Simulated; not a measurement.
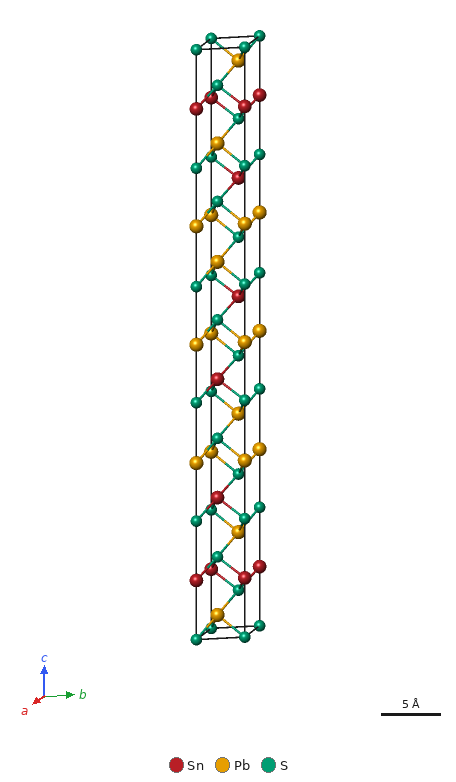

The starting structure (ball-and-stick view of the cell 3 times as large as that of the calculation, set on its symmetry axes, seen slightly off an axis). An atom can appear more than once, as a periodic image. Near neighbours in the periodic cell (some may lie outside the picture): Sn has 6 S at 2.94 Å; Pb has 6 S at 2.99 to 3.00 Å; S has 3 Pb at 3.00 Å and 3 Sn at 2.94 Å; S has 6 Pb at 2.99 Å.

Sn2Pb3S5: geometry relaxation (part 1 of 2)

- system: Sn2Pb3S5 (R-3m, 10 atoms in the cell)
- method: DFT PBE, scalar-relativistic, plane waves, PAW, no spin polarisation

The structure was made by a generator, so it may or may not be a known phase.

### Input
```yaml
crystal:
  lattice:
    - [2.1024984558, 1.2138780494, 17.1758761306]
    - [-2.1024984558, 1.2138780494, 17.1758761306]
    - [0.0, -2.4277560988, 17.1758761306]
  atoms:
    - { symbol: Sn, position: [0.8996551364, 0.8996551364, 0.8996551364] }
    - { symbol: Sn, position: [0.1003448636, 0.1003448636, 0.1003448636] }
    - { symbol: Pb, position: [0.7006902101, 0.7006902101, 0.7006902101] }
    - { symbol: Pb, position: [0.2993097899, 0.2993097899, 0.2993097899] }
    - { symbol: Pb, position: [0.5, 0.5, 0.5] }
    - { symbol: S, position: [0.401615075, 0.401615075, 0.401615075] }
    - { symbol: S, position: [0.0, 0.0, 0.0] }
    - { symbol: S, position: [0.598384925, 0.598384925, 0.598384925] }
    - { symbol: S, position: [0.2009023921, 0.2009023921, 0.2009023921] }
    - { symbol: S, position: [0.7990976079, 0.7990976079, 0.7990976079] }
basis:
  ecutwfc: 420
kpoints:
  mp_grid: { grid: [12, 12, 12] }
hamiltonian:
  xc: pbe
scf:
  occupations: { method: gaussian, width: 0.01 }
output:
  forces: true
  stress: true
  eigenvalues: true
relax:
  adjacent_minimum: "off"
  f_tol: 0.001
  max_steps: 60
  cell: { stress_tol: 0.01 }
```

Run on 4 threads of Intel Xeon (Sapphire Rapids), 32 GiB of memory available, shared host.

Run as:
```bash
dft run input.yaml --threads 4 --pin off --max-ram 8192MiB --backend cpu --events-out ev --progress --plain --runs-dir out
```

### What the program printed
```
basis.fft_grid_basis auto: the FFT boxes are laid along the combinations [[1, 0, -1], [0, 1, -1], [0, 0, 1]] of the cell's own vectors, 4.205, 4.205 and 17.347 Å long. The dense box has 30×30×120 points. Along the cell's own vectors, as sized, it would have 120×120×120, 16.00 times as many. Of the 12 symmetry operations that the crystal satisfies within crystal.symmetry.tolerance (time reversal apart; of a slab, those that keep its plane) the dense box along the cell's own vectors carries 12, and the one as laid loses 8 of those. basis.fft_grid_basis: typed keeps the cell's own vectors: state it where this run's energies or levels are differenced outside the engine with another run's, or held beside a run that keeps those vectors.
Engine: dft, x86_64-unknown-linux-gnu
Pseudopotentials: kind: paw
Pseudopotential: Sn, paw, valence charge 14, recommended cutoff 420 eV (normal), Sn.paw
Pseudopotential: Pb, paw, valence charge 14, recommended cutoff 420 eV (normal), Pb.paw
Pseudopotential: S, paw, valence charge 6, recommended cutoff 420 eV (normal), S.paw
Functional definition: PBE
  parameter kappa = 0.804
  parameter beta = 0.06672455060314922
  exchange = pbe_x(kappa = kappa, mu = beta*pi^2/3)
  correlation = pbe_c(beta = beta)
Crystal: 10 atoms, lattice volume = 263.015 Å³
Basis set: ecut = 420 eV, 5043 PW (Γ), FFT grids on a1−a3, a2−a3, a3, exchange–correlation on 60×60×240 points (8 copies of the dense FFT grid, shifted against one another)
Bands: 60, of which v1, the nominal top of the filled ones, is band 50 counted from 1 (49 counted from 0)
Symmetry: 12 space group operations
Space group: R-3m (ITA 166), of the structure as read, at distance tolerance 6.4e-5 Å
k-points: 189 of 1728
Non-local potential: Sn, projectors of the file, l = 0: 2, l = 1: 2, l = 2: 2, l = 3: 2
Non-local potential: Pb, projectors of the file, l = 0: 2, l = 1: 2, l = 2: 2, l = 3: 2
Non-local potential: S, projectors of the file, l = 0: 2, l = 1: 2, l = 2: 2
PAW form: soft (Blöchl's): semilocal exchange-correlation on the pseudo side does not see the compensation charge
PAW one-centre angular grid: Sn, 590 points (default); XC on 64 Gauss nodes
PAW one-centre angular grid: Pb, 590 points (default); XC on 64 Gauss nodes
PAW one-centre angular grid: S, 110 points (default); XC on 64 Gauss nodes
Initial density: superposition of atomic densities (neutral atoms: chi_scale 0, normalization atom), corrected by the library's trained network
Initial wavefunctions: pseudopotential atomic-orbital guess
Functional: x = pbe(κ = 0.804, μ = 0.2195149727645171), c = pbe(β = 0.06672455060314922)
SCF iter   1: F=—  HF=-52282.871780 eV  |F-HF|=—  |Δ(HF+E_count)|=         —  Δρ=1.07e-3  dr2=8.17e-3  ethr=1.77e-3  ⟨swp⟩=7.5  Hψ=47822  notcnv=0  defer=20
preconditioner: auto → Resta (q_TF=auto, 2.322 Å⁻¹)  ε∞=3.4  [insulator: Δε(μ)=0.081 eV  Ē_g=14.756 eV  σ=0.010 eV  W_gap=1.00  n_scr=60 (ndim 8)  ℏωp=22.9 eV  f_vac=0.001  D(μ)=0.00/eV (n_scr^D=0)  ε∞_Penn≈3.4]
SCF iter   2: F=—  HF=-52282.868081 eV  |F-HF|=—  |Δ(HF+E_count)|=   3.70e-3  Δρ=6.20e-4  dr2=1.37e-3  ethr=8.17e-6  ⟨swp⟩=2.8  Hψ=24389  notcnv=0  defer=694
SCF iter   3: F=—  HF=-52282.868124 eV  |F-HF|=—  |Δ(HF+E_count)|=   4.32e-5  Δρ=2.12e-4  dr2=1.94e-4  ethr=1.37e-6  ⟨swp⟩=2.0  Hψ=15134  notcnv=0  defer=694
SCF iter   4: F=—  HF=-52282.868147 eV  |F-HF|=—  |Δ(HF+E_count)|=   2.36e-5  Δρ=6.06e-5  dr2=1.18e-5  ethr=1.94e-7  ⟨swp⟩=2.0  Hψ=13530  notcnv=0  defer=694
SCF iter   5: F=—  HF=-52282.867730 eV  |F-HF|=—  |Δ(HF+E_count)|=   4.17e-4  Δρ=1.93e-5  dr2=2.84e-6  ethr=1.18e-8  ⟨swp⟩=2.0  Hψ=20096  notcnv=0  defer=694
SCF iter   6: F=—  HF=-52282.867731 eV  |F-HF|=—  |Δ(HF+E_count)|=   1.18e-6  Δρ=6.07e-6  dr2=1.45e-7  ethr=2.84e-9  ⟨swp⟩=2.0  Hψ=13875  notcnv=0  defer=694
SCF iter   7: F=-52282.867732 eV  HF=-52282.867732 eV  |F-HF|=1.02e-8  |Δ(HF+E_count)|=   2.52e-7  Δρ=1.90e-6  dr2=1.12e-8  ethr=1.00e-10  ⟨swp⟩=10.8  Hψ=50386  notcnv=0
SCF 1 converged in 7 iterations: F = -52282.867732 eV  dr2 = 1.12e-8
  greatest PAW one-centre occupation: 0.993 electrons in one spin orbital (limit 2), on the Sn atom at site 1 (counted from 0), in its partial waves of l = 2
relax step   1: F+E_penalty+E_count = -52282.86773163 eV  Δ(F+E_penalty+E_count) = +0.000e0 eV  max|allowed force component| = 9.139e-4 eV/Å  Δτ_max = 0.0000 Å  P = -0.006 GPa  Ω = 263.015 Å³  (7 SCF iters, dr2 threshold 1.00e-7 eV, accepted)
Crystal: 10 atoms, lattice volume = 262.964 Å³
Initial density: handed on by an earlier stage of this run
Initial wavefunctions: those handed on with the density
iter 1 solved again at ethr=9.38e-9 eV; its pass at ethr=3.10e-3 eV (dr2=9.38e-6 eV) is discarded
SCF iter   1: F=—  HF=-52282.868166 eV  |F-HF|=—  |Δ(HF+E_count)|=         —  Δρ=2.19e-5  dr2=9.18e-6  ethr=9.38e-9  ⟨swp⟩=2.3  Hψ=45732  notcnv=0
preconditioner: auto → Resta (q_TF=auto, 2.322 Å⁻¹)  ε∞=3.4  [insulator: Δε(μ)=0.077 eV  Ē_g=14.758 eV  σ=0.010 eV  W_gap=1.00  n_scr=60 (ndim 8)  ℏωp=22.9 eV  f_vac=0.000  D(μ)=0.00/eV (n_scr^D=0)  ε∞_Penn≈3.4]
SCF iter   2: F=—  HF=-52282.867980 eV  |F-HF|=—  |Δ(HF+E_count)|=   1.87e-4  Δρ=8.97e-6  dr2=3.23e-7  ethr=9.18e-9  ⟨swp⟩=1.4  Hψ=11515  notcnv=0
SCF iter   3: F=—  HF=-52282.867738 eV  |F-HF|=—  |Δ(HF+E_count)|=   2.42e-4  Δρ=5.33e-6  dr2=1.18e-7  ethr=3.23e-10  ⟨swp⟩=2.1  Hψ=14946  notcnv=0
SCF iter   4: F=—  HF=-52282.867738 eV  |F-HF|=—  |Δ(HF+E_count)|=   1.46e-8  Δρ=1.49e-6  dr2=1.65e-8  ethr=1.18e-10  ⟨swp⟩=2.0  Hψ=20775  notcnv=0
SCF iter   5: F=—  HF=-52282.867738 eV  |F-HF|=—  |Δ(HF+E_count)|=  5.82e-11  Δρ=4.04e-7  dr2=5.92e-10  ethr=1.65e-11  ⟨swp⟩=2.0  Hψ=20732  notcnv=0
SCF iter   6: F=-52282.867738 eV  HF=-52282.867738 eV  |F-HF|=3.64e-11  |Δ(HF+E_count)|=  4.29e-10  Δρ=1.31e-7  dr2=1.06e-10  ethr=1.00e-12  ⟨swp⟩=8.0  Hψ=48692  notcnv=0
SCF 2 converged in 6 iterations: F = -52282.867738 eV  dr2 = 1.06e-10
  greatest PAW one-centre occupation: 0.992 electrons in one spin orbital (limit 2), on the Sn atom at site 1 (counted from 0), in its partial waves of l = 2
relax step   2: F+E_penalty+E_count = -52282.86773796 eV  Δ(F+E_penalty+E_count) = -6.329e-6 eV  max|allowed force component| = 1.415e-3 eV/Å  Δτ_max = 0.0006 Å  P = +0.004 GPa  Ω = 262.964 Å³  energy of the carried Pulay correction = +5.801e-6 eV  (6 SCF iters, dr2 threshold 2.82e-10 eV, accepted)
Crystal: 10 atoms, lattice volume = 262.985 Å³
iter 1 solved again at ethr=2.67e-9 eV; its pass at ethr=3.10e-3 eV (dr2=2.67e-6 eV) is discarded
SCF iter   1: F=—  HF=-52282.867923 eV  |F-HF|=—  |Δ(HF+E_count)|=         —  Δρ=1.18e-5  dr2=2.68e-6  ethr=2.67e-9  ⟨swp⟩=2.0  Hψ=42390  notcnv=0
preconditioner: auto → Resta (q_TF=auto, 2.322 Å⁻¹)  ε∞=3.4  [insulator: Δε(μ)=0.077 eV  Ē_g=14.757 eV  σ=0.010 eV  W_gap=1.00  n_scr=60 (ndim 8)  ℏωp=22.9 eV  f_vac=0.000  D(μ)=0.00/eV (n_scr^D=0)  ε∞_Penn≈3.4]
SCF iter   2: F=—  HF=-52282.867737 eV  |F-HF|=—  |Δ(HF+E_count)|=   1.87e-4  Δρ=4.76e-6  dr2=8.31e-8  ethr=2.67e-9  ⟨swp⟩=1.2  Hψ=11398  notcnv=0
SCF iter   3: F=—  HF=-52282.867737 eV  |F-HF|=—  |Δ(HF+E_count)|=   6.85e-9  Δρ=2.70e-6  dr2=2.51e-8  ethr=8.31e-11  ⟨swp⟩=2.0  Hψ=12994  notcnv=0
SCF iter   4: F=—  HF=-52282.867737 eV  |F-HF|=—  |Δ(HF+E_count)|=  5.09e-10  Δρ=4.58e-7  dr2=1.21e-9  ethr=2.51e-11  ⟨swp⟩=2.3  Hψ=16364  notcnv=0
SCF iter   5: F=—  HF=-52282.867737 eV  |F-HF|=—  |Δ(HF+E_count)|=  3.57e-10  Δρ=1.79e-7  dr2=1.31e-10  ethr=1.21e-12  ⟨swp⟩=2.0  Hψ=20804  notcnv=0
SCF iter   6: F=-52282.867737 eV  HF=-52282.867737 eV  |F-HF|=7.28e-12  |Δ(HF+E_count)|=  5.82e-11  Δρ=5.27e-8  dr2=1.11e-11  ethr=1.00e-12  ⟨swp⟩=5.3  Hψ=37420  notcnv=0
SCF 3 converged in 6 iterations: F = -52282.867737 eV  dr2 = 1.11e-11
relax step   3: F+E_penalty+E_count = -52282.86773663 eV  Δ(F+E_penalty+E_count) = +1.338e-6 eV  max|allowed force component| = 5.138e-5 eV/Å  Δτ_max = 0.0004 Å  P = +0.000 GPa  Ω = 262.985 Å³  energy of the carried Pulay correction = +3.456e-6 eV  (6 SCF iters, dr2 threshold 1.25e-10 eV, accepted)
Initial wavefunctions: pseudopotential atomic-orbital guess (no wavefunctions were taken with the density)
iter 1 solved again at ethr=1.43e-7 eV; its pass at ethr=3.10e-3 eV (dr2=1.43e-4 eV) is discarded
SCF iter   1: F=—  HF=-52282.868160 eV  |F-HF|=—  |Δ(HF+E_count)|=         —  Δρ=4.25e-6  dr2=3.92e-9  ethr=1.43e-7  ⟨swp⟩=3.8  Hψ=82286  notcnv=0
eigensolver tolerance schedule: the retry pair's looser diagonalisation over-reported the residual by 36411.61 of it (diagonalisation noise at an unbounded share of the residual, at the tolerance the schedule requests for it); recorded, not acted on — ethr = c·dr2/N_el stays at c = 1.0e-1
SCF iter   2: F=—  HF=-52282.867733 eV  |F-HF|=—  |Δ(HF+E_count)|=   4.27e-4  Δρ=2.17e-6  dr2=1.24e-9  ethr=3.92e-12  ⟨swp⟩=4.1  Hψ=31884  notcnv=0
SCF iter   3: F=—  HF=-52282.867734 eV  |F-HF|=—  |Δ(HF+E_count)|=   8.25e-8  Δρ=1.56e-6  dr2=4.68e-10  ethr=1.24e-12  ⟨swp⟩=2.0  Hψ=13723  notcnv=0
SCF iter   4: F=—  HF=-52282.867734 eV  |F-HF|=—  |Δ(HF+E_count)|=   9.58e-8  Δρ=1.97e-7  dr2=5.15e-11  ethr=1.00e-12  ⟨swp⟩=2.0  Hψ=20390  notcnv=0
SCF iter   5: F=—  HF=-52282.867734 eV  |F-HF|=—  |Δ(HF+E_count)|=  4.22e-10  Δρ=8.77e-8  dr2=1.03e-11  ethr=1.00e-12  ⟨swp⟩=1.0  Hψ=11340  notcnv=0
iter 6 did not close the SCF: its close was put off for the readings that it lacked (scf_convergence_deferred on its scf_iter line)
SCF iter   6: F=-52282.867734 eV  HF=-52282.867734 eV  |F-HF|=7.28e-12  |Δ(HF+E_count)|=  9.46e-11  Δρ=2.31e-8  dr2=1.33e-12  ethr=1.00e-12  ⟨swp⟩=1.0  Hψ=11340  notcnv=0
iter 7 did not close the SCF: its close was put off for the readings that it lacked (scf_convergence_deferred on its scf_iter line)
SCF iter   7: F=-52282.867734 eV  HF=-52282.867734 eV  |F-HF|=2.91e-11  |Δ(HF+E_count)|=  2.18e-11  Δρ=1.31e-8  dr2=4.37e-13  ethr=1.00e-12  ⟨swp⟩=1.0  Hψ=11340  notcnv=0
iter 8 did not close the SCF: its close was put off for the readings that it lacked (scf_convergence_deferred on its scf_iter line)
SCF iter   8: F=-52282.867734 eV  HF=-52282.867734 eV  |F-HF|=1.46e-11  |Δ(HF+E_count)|=  1.46e-11  Δρ=5.86e-9  dr2=7.48e-14  ethr=1.00e-12  ⟨swp⟩=1.0  Hψ=11340  notcnv=0
iter 9 did not close the SCF: its close was put off for the readings that it lacked (scf_convergence_deferred on its scf_iter line)
SCF iter   9: F=-52282.867734 eV  HF=-52282.867734 eV  |F-HF|=2.18e-11  |Δ(HF+E_count)|=  1.46e-11  Δρ=2.60e-9  dr2=1.30e-14  ethr=1.00e-12  ⟨swp⟩=1.0  Hψ=11340  notcnv=0
SCF iter  10: F=-52282.867734 eV  HF=-52282.867734 eV  |F-HF|=2.91e-11  |Δ(HF+E_count)|=  1.46e-11  Δρ=2.01e-10  dr2=1.63e-16  ethr=1.00e-12  ⟨swp⟩=3.0  Hψ=35689  notcnv=0
SCF 4 converged in 10 iterations: F = -52282.867734 eV  dr2 = 1.63e-16
relax step   4: F+E_penalty+E_count = -52282.86773362 eV  Δ(F+E_penalty+E_count) = +3.010e-6 eV  max|allowed force component| = 5.111e-5 eV/Å  Δτ_max = 0.0000 Å  P = +0.000 GPa  Ω = 262.985 Å³  stress off target by 1.17e-4 GPa  SCF on the basis re-selected at this cell (its energy is not comparable with the rows above)  (10 SCF iters)
```

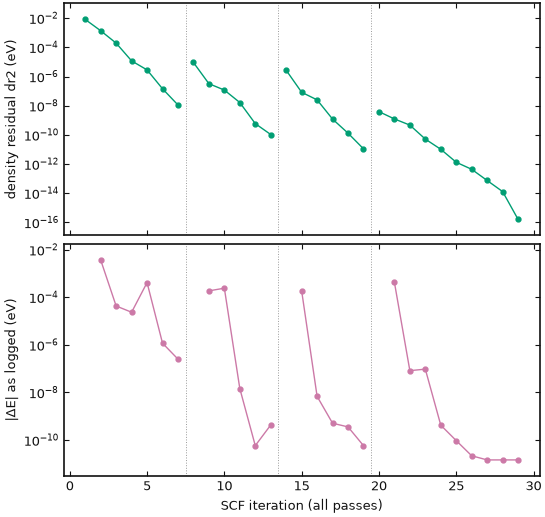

Convergence of the self-consistent field: density residual dr2 and size of the energy change against the SCF iteration. The dotted lines part the SCF passes of the relaxation: geometry steps, rejected trials and re-solves on a re-selected basis. The passes take 7, 6, 6 and 10 iterations.

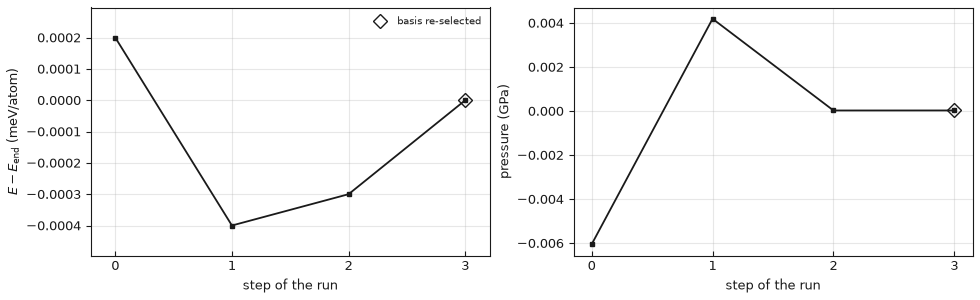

Progress of the relaxation, step by step (the first geometry is step 0 here and step 1 in the log). After 2 geometry steps the energy has fallen by next to nothing (0.0 meV per atom). Largest force component: 0.00091 eV/Å at the start, under 0.0001 eV/Å at the end. Pressure: −0.01 GPa at the start and 0.00 GPa at the end. The atoms keep their places (all moves are under 0.005 Å). The lattice vectors keep their values. The space group stays R-3m (No. 166). A last SCF at the same geometry on a re-selected plane-wave basis shifts the energy by +0.0 meV per atom.

Time and hardware: the PBE cell relaxation behind this (10 atoms in its input) needed 2 min of wall time on 4 threads of Intel Xeon Platinum 8488C (Sapphire Rapids). The machine was shared, and the program was a development build.
